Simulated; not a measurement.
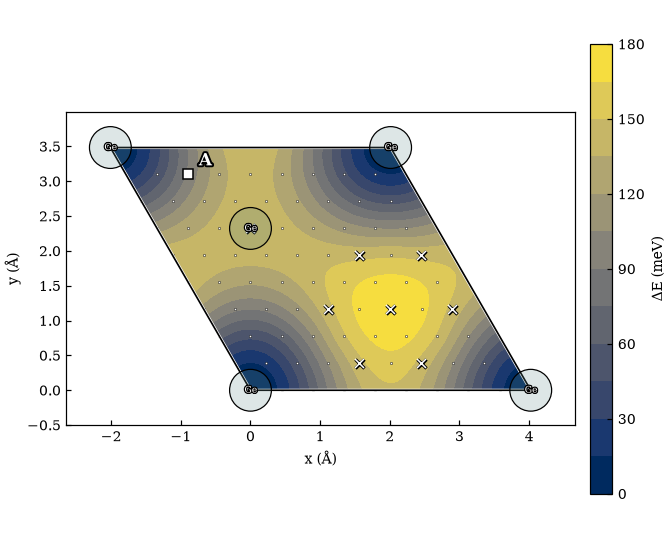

F on a two-dimensional sheet of Ge of the honeycomb type (8 atoms of substrate and one adsorbate in a 2 × 2 cell). F is moved over the surface cell at a fixed height above a rigid substrate; the origin of the map has the adsorbate above Ge1; the height is held at 3.10 Å. Places are given modulo a cell vector. The map is drawn in real space over the plane of the surface. Grid: 9 × 9 points; 16 points were computed and 57 follow by symmetry. At 8 points there is no value. Places are given in fractions of the 1 × 1 surface cell. Energies are in meV, from the lowest grid point. At a fixed height the lowest place need not be the adsorption site. Method: DFT PBE+D3(BJ), scalar-relativistic, plane waves, PAW. Settings: cutoff 420 eV, k-mesh 6×6×1, gaussian smearing 0.1 eV, spin-polarised.

The picture shows filled contours, crosses at grid points without a value, dots at the grid points, labelled circles for the atoms of the top layer, the outline of one cell of the plane, the point A. Between grid points the surface is interpolated.

Question: Which way does the force act at A, and how strong is it?

Answer: A, at (2/9, 8/9) of the cell vectors, is not a stationary point. The computed force is 0.1 eV/Å in the plane, pointing left in the picture (components −0.096 and 0.025 eV/Å).

PAW datasets: the set soft_1.

The run behind this (9 atoms in its input) needed 44 min of wall time on 2 threads of AMD EPYC 9R45 (Zen 5). Launch command: `dft run input.yaml --threads 2 --pin off --max-ram 6144MiB --backend cpu --events-out ev --progress --plain --runs-dir out`. The host was shared, so the time is rough. The program was a development build.
